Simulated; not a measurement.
# Single-point calculation, with input and output: EuCuO₂ (part 1 of 2)

The run: single-point calculation of EuCuO₂ (R-3m, 8 atoms in the cell). Method and program: DFT PBEsol+U, scalar-relativistic, plane waves, PAW, Ueff = 2 eV on Eu atom 2 f; Ueff = 2 eV on Eu atom 6 f, spin-polarised.

The structure was built on a prototype by a generator; it need not be a known phase. It belongs to a series of runs on one base structure; here: ferromagnetic start, free, natural orbitals of the symmetric run filled by rank. Figures and captions count atoms from 1; the log counts them from 0 in places.

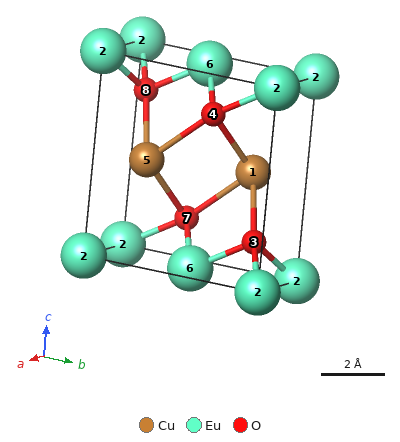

**Figure 1.** The input geometry (ball-and-stick view of the reduced cell, seen slightly off an axis; atoms are numbered from 1 in the order of the input). An atom can appear more than once, as a periodic image.

Input file:
```yaml
crystal:
  lattice:
    - [1.72837404, 0.99787722, 6.27465731]
    - [-1.72837404, 0.99787722, 6.27465731]
    - [0.0, -3.99150888, 12.54931462]
  atoms:
    - { symbol: Cu, position: [0.5, 0.5, 0.25] }
    - { symbol: Eu, position: [0.0, 0.0, 0.0], spin: 6.0 }
    - { symbol: O, position: [0.2667, 0.2667, 0.13335] }
    - { symbol: O, position: [0.7333, 0.7333, 0.36665] }
    - { symbol: Cu, position: [0.5, 0.5, 0.75] }
    - { symbol: Eu, position: [0.0, 0.0, 0.5], spin: 6.0 }
    - { symbol: O, position: [0.2667, 0.2667, 0.63335] }
    - { symbol: O, position: [0.7333, 0.7333, 0.86665] }
basis:
  ecutwfc: 420
  ecutrho_ratio: 4
kpoints:
  mp_grid: { grid: [6, 6, 3] }
hamiltonian:
  xc: pbesol
  hubbard:
    sites:
      - { site: 1, l: f, u_eff: 2.0, starting_ns: [{ spin: up, occupation_matrix: s1up }, { spin: down, occupation_matrix: s1down }] }
      - { site: 5, l: f, u_eff: 2.0, starting_ns: [{ spin: up, occupation_matrix: s5up }, { spin: down, occupation_matrix: s5down }] }
    occupation_matrices:
      s1up:
        matrix:
          - [0.47417, 0.0, 0.0, 0.0, 0.0, 0.0, -0.47454]
          - [0.0, 0.97, 0.0, 0.0, 0.0, 0.0, 0.0]
          - [0.0, 0.0, 0.97, 0.0, 0.0, 0.0, 0.0]
          - [0.0, 0.0, 0.0, 0.97, 0.0, 0.0, 0.0]
          - [0.0, 0.0, 0.0, 0.0, 0.97, 0.0, 0.0]
          - [0.0, 0.0, 0.0, 0.0, 0.0, 0.97, 0.0]
          - [-0.47454, 0.0, 0.0, 0.0, 0.0, 0.0, 0.51583]
      s1down:
        matrix:
          - [0.02, 0.0, 0.0, 0.0, 0.0, 0.0, 0.0]
          - [0.0, 0.02, 0.0, 0.0, 0.0, 0.0, 0.0]
          - [0.0, 0.0, 0.02, 0.0, 0.0, 0.0, 0.0]
          - [0.0, 0.0, 0.0, 0.02, 0.0, 0.0, 0.0]
          - [0.0, 0.0, 0.0, 0.0, 0.02, 0.0, 0.0]
          - [0.0, 0.0, 0.0, 0.0, 0.0, 0.02, 0.0]
          - [0.0, 0.0, 0.0, 0.0, 0.0, 0.0, 0.02]
      s5up:
        matrix:
          - [0.47417, 0.0, 0.0, 0.0, 0.0, 0.0, -0.47454]
          - [0.0, 0.97, 0.0, 0.0, 0.0, 0.0, 0.0]
          - [0.0, 0.0, 0.97, 0.0, 0.0, 0.0, 0.0]
          - [0.0, 0.0, 0.0, 0.97, 0.0, 0.0, 0.0]
          - [0.0, 0.0, 0.0, 0.0, 0.97, 0.0, 0.0]
          - [0.0, 0.0, 0.0, 0.0, 0.0, 0.97, 0.0]
          - [-0.47454, 0.0, 0.0, 0.0, 0.0, 0.0, 0.51583]
      s5down:
        matrix:
          - [0.02, 0.0, 0.0, 0.0, 0.0, 0.0, 0.0]
          - [0.0, 0.02, 0.0, 0.0, 0.0, 0.0, 0.0]
          - [0.0, 0.0, 0.02, 0.0, 0.0, 0.0, 0.0]
          - [0.0, 0.0, 0.0, 0.02, 0.0, 0.0, 0.0]
          - [0.0, 0.0, 0.0, 0.0, 0.02, 0.0, 0.0]
          - [0.0, 0.0, 0.0, 0.0, 0.0, 0.02, 0.0]
          - [0.0, 0.0, 0.0, 0.0, 0.0, 0.0, 0.02]
    ns_hold: { iters: 10 }
scf:
  occupations: { method: gaussian, width: 0.05 }
  lower_state_search: "off"
  max_iter: 150
output:
  forces: true
  stress: true
  eigenvalues: true
  populations: true
  hubbard: { sites: [{ site: 1, l: f }, { site: 5, l: f }] }
  write_density: true
  write_potential: true
  elf: true
  volumetric_format: npy
magnetization:
  spin_polarized: true
```

Run on 8 threads of AMD EPYC (Zen 5), 32 GiB of memory available, shared host.

Run as:
```bash
dft run input.yaml --threads 8 --pin off --max-ram 12288MiB --backend cpu --events-out ev --progress --plain --runs-dir out
```

The program's output:
```
basis.fft_grid_basis auto: the FFT boxes are laid along the combinations [[1, -1, 0], [0, 1, 0], [-1, -1, 1]] of the cell's own vectors, 3.457, 6.584 and 5.987 Å long. The dense box has 24×45×45 points. Along the cell's own vectors, as sized, it would have 45×45×90, 3.75 times as many. Of the 8 symmetry operations that the crystal satisfies within crystal.symmetry.tolerance (time reversal apart; of a slab, those that keep its plane) the dense box along the cell's own vectors carries 8, and the one as laid loses 6 of those. basis.fft_grid_basis: typed keeps the cell's own vectors: state it where this run's energies or levels are differenced outside the engine with another run's, or held beside a run that keeps those vectors. Those combinations have planes normal to reciprocal vector 3, as the cell's own vectors have. Each planar average written beside output.write_density, output.write_potential has a row for each plane of the box: 45. The volumetric files lie along those combinations, not along the cell's own vectors: a cube or XSF file states them, and fields.json those of NumPy files.
Cu: projections on atomic orbitals take those of the free atom [Ne] 3s2 3p6 3d10 4s1, of charge +0.00 (hamiltonian.pseudopotentials.projection_atoms); the dataset's partial waves leave at most 2.0e-6 of an orbital's norm unspanned inside its sphere
Eu: projections on atomic orbitals take those of the free atom [Kr 4d10] 4f7 5s2 5p6 5d0 6s2, of charge +0.00 (hamiltonian.pseudopotentials.projection_atoms); the dataset's partial waves leave at most 1.0e-3 of an orbital's norm unspanned inside its sphere
O: projections on atomic orbitals take those of the free atom [He] 2s2 2p4, of charge +0.00 (hamiltonian.pseudopotentials.projection_atoms); the dataset's partial waves leave at most 1.9e-8 of an orbital's norm unspanned inside its sphere
Engine: dft, x86_64-unknown-linux-gnu
Pseudopotentials: kind: paw
Pseudopotential: Cu, paw, valence charge 19, recommended cutoff 420 eV (normal), Cu.paw
Pseudopotential: Eu, paw, valence charge 17, recommended cutoff 420 eV (normal), Eu.paw
Pseudopotential: O, paw, valence charge 6, recommended cutoff 420 eV (normal), O.paw
Functional definition: PBEsol
  exchange = pbesol_x
  correlation = pbesol_c
Crystal: 8 atoms, lattice volume = 129.863 Å³
Basis set: ecut = 420 eV, 2509 PW (Γ), FFT grids on a1−a2, a2, −a1−a2+a3, exchange–correlation on 48×90×90 points (8 copies of the dense FFT grid, shifted against one another)
Bands: 65, of which v1, the nominal top of the filled ones, is band 48 counted from 1 (47 counted from 0)
Symmetry: 8 space group operations
Space group: R-3m (ITA 166), of the structure as read, at distance tolerance 5.1e-5 Å
Magnetic group: BNS 166.97 (UNI 1327), of the structure as read, at distance tolerance 5.1e-5 Å
k-points: 34 of 108
Non-local potential: Cu, projectors of the file, l = 0: 3, l = 1: 2, l = 2: 3, l = 3: 1
Non-local potential: Eu, projectors of the file, l = 0: 3, l = 1: 2, l = 2: 2, l = 3: 3
Non-local potential: O, projectors of the file, l = 0: 2, l = 1: 2, l = 2: 1
PAW form: soft (Blöchl's): semilocal exchange-correlation on the pseudo side does not see the compensation charge
PAW frozen core: Cu, regenerated for the run's functional, and the local potential with it (the file was generated under x = pbe(κ = 0.804, μ = 0.2195149727645171), c = pbe(β = 0.06672455060314922))
PAW frozen core: Eu, regenerated for the run's functional, and the local potential with it (the file was generated under x = pbe(κ = 0.804, μ = 0.2195149727645171), c = pbe(β = 0.06672455060314922))
PAW frozen core: O, regenerated for the run's functional, and the local potential with it (the file was generated under x = pbe(κ = 0.804, μ = 0.2195149727645171), c = pbe(β = 0.06672455060314922))
PAW one-centre angular grid: Cu, 590 points (default); XC on 64 Gauss nodes
PAW one-centre angular grid: Eu, 590 points (default); XC on 64 Gauss nodes
PAW one-centre angular grid: O, 110 points (default); XC on 64 Gauss nodes
Initial density: superposition of atomic densities (chi_scale 0.1, normalization cell, long waves kept whole (reshape's long-wave potential 1.19 eV rms))
Starting moments: Σ|m| = 12 μB on 2 of 8 sites
Initial wavefunctions: pseudopotential atomic-orbital guess
Functional: x = pbesol(κ = 0.804, μ = 0.12345679012345678), c = pbesol(β = 0.046)
SCF iter   1: F=—  HF=-32760.107703 eV  |F-HF|=—  |Δ(HF+E_count)|=         —  Δρ=2.30e-1 (↑1.31e-1 ↓2.30e-1)  dr2=1.99e2  dr2_m=1.00e1  M=8.000 μB ∫|m|=8.817 μB  β_m=0.30  ethr=3.10e-3  ⟨swp⟩=6.3  Hψ=14990  notcnv=0  defer=12
preconditioner: auto → Kerker (q_TF=auto, 2.594 Å⁻¹)  [metal: Δε(μ)=0.005 eV  Ē_g=12.146 eV  σ=0.050 eV  W_gap=0.05  n_scr=40 (ndim 8)  ℏωp=28.4 eV  f_vac=0.000  D(μ)=27.43/eV (n_scr^D=522)]
spin=Collinear: Kerker preconditioning applied to the charge; magnetization (m = ρ↑ − ρ↓) channel mixes plain (no charge-response kernel on spin).
SCF iter   2: F=—  HF=-32758.888004 eV  |F-HF|=—  |Δ(HF+E_count)|=    1.22e0  Δρ=3.27e-1 (↑3.27e-1 ↓8.15e-2)  dr2=1.07e2  dr2_m=3.92e1  M=12.000 μB ∫|m|=12.509 μB  β_m=1.00  ethr=3.10e-3  ⟨swp⟩=4.3  Hψ=12846  notcnv=0  defer=372
SCF iter   3: F=—  HF=-32748.988857 eV  |F-HF|=—  |Δ(HF+E_count)|=    9.90e0  Δρ=8.75e-2 (↑7.55e-2 ↓8.75e-2)  dr2=8.72e0  dr2_m=6.93e0  M=11.944 μB ∫|m|=12.243 μB  β_m=1.00  ethr=3.10e-3  ⟨swp⟩=4.3  Hψ=10598  notcnv=0  defer=330
SCF iter   4: F=—  HF=-32744.422767 eV  |F-HF|=—  |Δ(HF+E_count)|=    4.57e0  Δρ=2.11e-2 (↑1.94e-2 ↓2.11e-2)  dr2=5.31e0  dr2_m=3.61e-3  M=11.944 μB ∫|m|=12.275 μB  β_m=1.00  ethr=3.10e-3  ⟨swp⟩=3.4  Hψ=8568  notcnv=0  defer=450
SCF iter   5: F=—  HF=-32746.852563 eV  |F-HF|=—  |Δ(HF+E_count)|=    2.43e0  Δρ=1.42e-2 (↑1.30e-2 ↓1.42e-2)  dr2=2.09e0  dr2_m=2.53e-3  M=11.981 μB ∫|m|=12.381 μB  β_m=1.00  ethr=3.10e-3  ⟨swp⟩=3.3  Hψ=7657  notcnv=0  defer=449
SCF iter   6: F=—  HF=-32749.486331 eV  |F-HF|=—  |Δ(HF+E_count)|=    2.63e0  Δρ=1.32e-1 (↑1.32e-1 ↓2.90e-2)  dr2=3.27e1  dr2_m=4.21e0  M=12.930 μB ∫|m|=14.886 μB  β_m=1.00  ethr=2.18e-3  ⟨swp⟩=3.4  Hψ=8884  notcnv=0  defer=425
SCF iter   7: F=—  HF=-32753.619043 eV  |F-HF|=—  |Δ(HF+E_count)|=    4.13e0  Δρ=9.30e-2 (↑9.30e-2 ↓4.54e-2)  dr2=1.66e1  dr2_m=8.79e-1  M=11.987 μB ∫|m|=12.479 μB  β_m=0.30  ethr=2.18e-3  ⟨swp⟩=4.2  Hψ=13166  notcnv=0  defer=334
SCF iter   8: F=—  HF=-32749.408293 eV  |F-HF|=—  |Δ(HF+E_count)|=    4.21e0  Δρ=2.09e-2 (↑1.26e-2 ↓2.09e-2)  dr2=3.71e-1  dr2_m=2.63e-1  M=11.982 μB ∫|m|=12.805 μB  β_m=1.00  ethr=2.18e-3  ⟨swp⟩=3.6  Hψ=10699  notcnv=0  defer=444
SCF iter   9: F=—  HF=-32749.554654 eV  |F-HF|=—  |Δ(HF+E_count)|=   1.46e-1  Δρ=9.21e-3 (↑9.21e-3 ↓4.31e-3)  dr2=3.40e-1  dr2_m=9.55e-3  M=11.991 μB ∫|m|=12.683 μB  β_m=0.30  ethr=3.86e-4  ⟨swp⟩=3.1  Hψ=9098  notcnv=0  defer=443
SCF iter  10: F=—  HF=-32749.675243 eV  |F-HF|=—  |Δ(HF+E_count)|=   1.21e-1  Δρ=1.71e-2 (↑1.71e-2 ↓9.38e-3)  dr2=9.29e-1  dr2_m=1.94e-2  M=11.997 μB ∫|m|=12.577 μB  β_m=0.30  ethr=3.54e-4  ⟨swp⟩=2.7  Hψ=5908  notcnv=0  defer=443
Mixer restart at iter 10: flushing history
spin-set hold released at iteration 10 (site moments contracting): the magnetisation degrees of freedom join the quasi-Newton model from the next iteration; the mixer history was flushed
SCF iter  11: F=—  HF=-32749.628221 eV  |F-HF|=—  |Δ(HF+E_count)|=   4.70e-2  Δρ=3.99e-3 (↑3.96e-3 ↓3.99e-3)  dr2=6.89e-2  dr2_m=1.32e-2  M=12.000 μB ∫|m|=12.850 μB  β_m=0.30  ethr=3.54e-4  ⟨swp⟩=3.6  Hψ=7870  notcnv=0  defer=433
Mixer restart at iter 11: flushing history
SCF iter  12: F=—  HF=-32749.666765 eV  |F-HF|=—  |Δ(HF+E_count)|=         —  Δρ=4.02e-3 (↑3.44e-3 ↓4.02e-3)  dr2=7.29e-2  dr2_m=7.10e-3  M=12.000 μB ∫|m|=12.872 μB  β_m=0.30  ethr=7.18e-5  ⟨swp⟩=3.0  Hψ=6723  notcnv=0  defer=433
SCF iter  13: F=—  HF=-32749.689243 eV  |F-HF|=—  |Δ(HF+E_count)|=   2.25e-2  Δρ=4.02e-3 (↑4.02e-3 ↓2.91e-3)  dr2=2.66e-2  dr2_m=1.13e-2  M=12.000 μB ∫|m|=12.960 μB  β_m=0.65  ethr=7.18e-5  ⟨swp⟩=2.5  Hψ=4805  notcnv=0  defer=433
SCF iter  14: F=—  HF=-32749.734717 eV  |F-HF|=—  |Δ(HF+E_count)|=   4.55e-2  Δρ=6.89e-3 (↑6.89e-3 ↓2.91e-3)  dr2=1.10e-1  dr2_m=7.27e-3  M=12.000 μB ∫|m|=12.929 μB  β_m=0.51  ethr=2.77e-5  ⟨swp⟩=4.1  Hψ=9402  notcnv=0  defer=431
SCF iter  15: F=—  HF=-32749.727911 eV  |F-HF|=—  |Δ(HF+E_count)|=   6.81e-3  Δρ=8.86e-3 (↑8.86e-3 ↓7.26e-4)  dr2=1.03e-1  dr2_m=2.24e-2  M=12.000 μB ∫|m|=13.259 μB  β_m=0.75  ethr=2.77e-5  ⟨swp⟩=3.2  Hψ=8496  notcnv=0  defer=408
SCF iter  16: F=—  HF=-32749.727168 eV  |F-HF|=—  |Δ(HF+E_count)|=   7.43e-4  Δρ=2.80e-3 (↑2.80e-3 ↓1.69e-3)  dr2=1.58e-2  dr2_m=1.07e-3  M=12.000 μB ∫|m|=13.207 μB  β_m=0.54  ethr=2.77e-5  ⟨swp⟩=2.6  Hψ=7320  notcnv=0  defer=412
SCF iter  17: F=—  HF=-32749.724066 eV  |F-HF|=—  |Δ(HF+E_count)|=   3.10e-3  Δρ=1.31e-3 (↑1.31e-3 ↓2.00e-4)  dr2=2.63e-3  dr2_m=5.28e-4  M=12.000 μB ∫|m|=13.148 μB  β_m=0.51  ethr=1.64e-5  ⟨swp⟩=2.3  Hψ=5653  notcnv=0  defer=412
SCF iter  18: F=—  HF=-32749.724029 eV  |F-HF|=—  |Δ(HF+E_count)|=   3.70e-5  Δρ=1.28e-3 (↑1.28e-3 ↓1.67e-4)  dr2=2.59e-3  dr2_m=4.95e-4  M=12.000 μB ∫|m|=13.144 μB  β_m=0.75  ethr=2.74e-6  ⟨swp⟩=1.0  Hψ=4014  notcnv=0  defer=412
SCF iter  19: F=—  HF=-32749.723950 eV  |F-HF|=—  |Δ(HF+E_count)|=   7.90e-5  Δρ=5.00e-4 (↑5.00e-4 ↓1.73e-4)  dr2=5.67e-4  dr2_m=5.23e-5  M=12.000 μB ∫|m|=13.155 μB  β_m=0.67  ethr=2.69e-6  ⟨swp⟩=1.5  Hψ=4285  notcnv=0  defer=412
SCF iter  20: F=—  HF=-32749.723913 eV  |F-HF|=—  |Δ(HF+E_count)|=   3.75e-5  Δρ=1.69e-4 (↑1.69e-4 ↓3.94e-5)  dr2=8.08e-5  dr2_m=8.10e-6  M=12.000 μB ∫|m|=13.163 μB  β_m=0.65  ethr=5.91e-7  ⟨swp⟩=2.2  Hψ=5005  notcnv=0  defer=412
SCF iter  21: F=—  HF=-32749.723914 eV  |F-HF|=—  |Δ(HF+E_count)|=   1.05e-6  Δρ=1.10e-4 (↑1.10e-4 ↓2.02e-5)  dr2=2.75e-5  dr2_m=3.30e-6  M=12.000 μB ∫|m|=13.166 μB  β_m=0.78  ethr=8.42e-8  ⟨swp⟩=1.0  Hψ=4151  notcnv=0  defer=412
SCF iter  22: F=—  HF=-32749.723913 eV  |F-HF|=—  |Δ(HF+E_count)|=   6.82e-7  Δρ=5.13e-5 (↑5.13e-5 ↓7.55e-6)  dr2=5.47e-6  dr2_m=7.93e-7  M=12.000 μB ∫|m|=13.167 μB  β_m=0.89  ethr=2.86e-8  ⟨swp⟩=1.0  Hψ=4018  notcnv=0  defer=412
SCF iter  23: F=—  HF=-32749.723913 eV  |F-HF|=—  |Δ(HF+E_count)|=   2.84e-7  Δρ=1.95e-5 (↑1.95e-5 ↓2.98e-6)  dr2=5.16e-7  dr2_m=1.28e-7  M=12.000 μB ∫|m|=13.168 μB  β_m=0.95  ethr=5.70e-9  ⟨swp⟩=1.1  Hψ=4020  notcnv=0  defer=412
SCF iter  24: F=—  HF=-32749.723913 eV  |F-HF|=—  |Δ(HF+E_count)|=   2.14e-8  Δρ=1.38e-5 (↑1.38e-5 ↓2.31e-6)  dr2=2.69e-7  dr2_m=5.93e-8  M=12.000 μB ∫|m|=13.168 μB  β_m=0.97  ethr=5.38e-10  ⟨swp⟩=1.8  Hψ=4224  notcnv=0  defer=412
iter 25 met the thresholds in force, and the SCF goes on: an eigenvalue changes by 0.84 meV, over its tolerance of 0.50 meV (output.eigenvalues, Limitations)
SCF iter  25: F=-32749.723913 eV  HF=-32749.723913 eV  |F-HF|=3.46e-8  |Δ(HF+E_count)|=   9.56e-9  Δρ=4.36e-6 (↑4.36e-6 ↓1.33e-6)  dr2=3.35e-8  dr2_m=3.47e-9  M=12.000 μB ∫|m|=13.168 μB  β_m=0.74  ethr=1.04e-10  ⟨swp⟩=16.9  Hψ=35718  notcnv=0
SCF iter  26: F=-32749.723913 eV  HF=-32749.723913 eV  |F-HF|=3.21e-9  |Δ(HF+E_count)|=   2.78e-9  Δρ=1.62e-6 (↑1.62e-6 ↓9.70e-8)  dr2=3.42e-9  dr2_m=7.96e-10  M=12.000 μB ∫|m|=13.168 μB  ethr=3.49e-11  ⟨swp⟩=6.7  Hψ=23102  notcnv=0
SCF 1 converged in 26 iterations: F = -32749.723913 eV  dr2 = 3.42e-9
  greatest PAW one-centre occupation: 1.000 electrons in one spin orbital (limit 2), on the Cu atom at site 4 (counted from 0), in its partial waves of l = 1
```

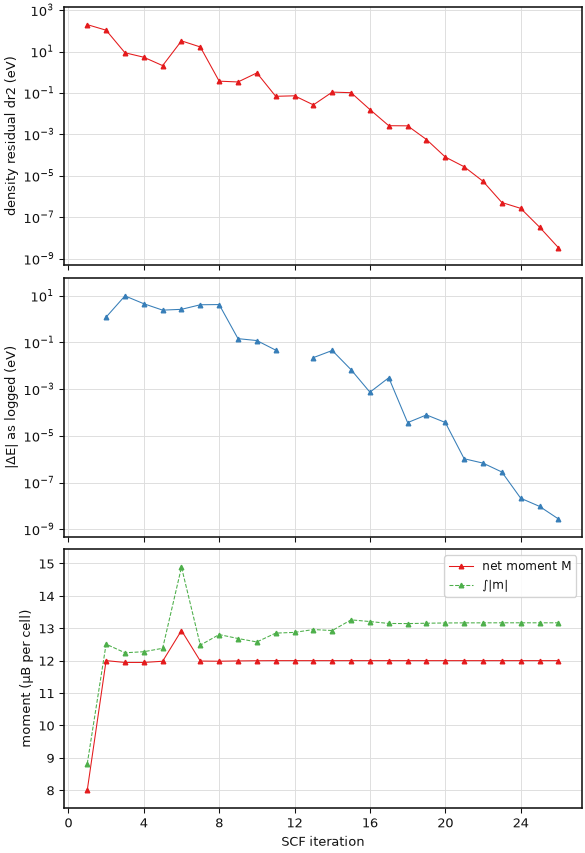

**Figure 2.** Convergence of the self-consistent field: density residual dr2, size of the energy change and magnetic moment against the SCF iteration. The residual falls unevenly and jumps up by a factor of two or more 3 times on the way down. The net moment goes from 8.0 to 12.0 μB per cell.

Run time: the run behind this (8 atoms in its input) needed 5.8 s on 8 threads of AMD EPYC 9R45 (Zen 5). The machine was shared with other jobs. The program was a development build.
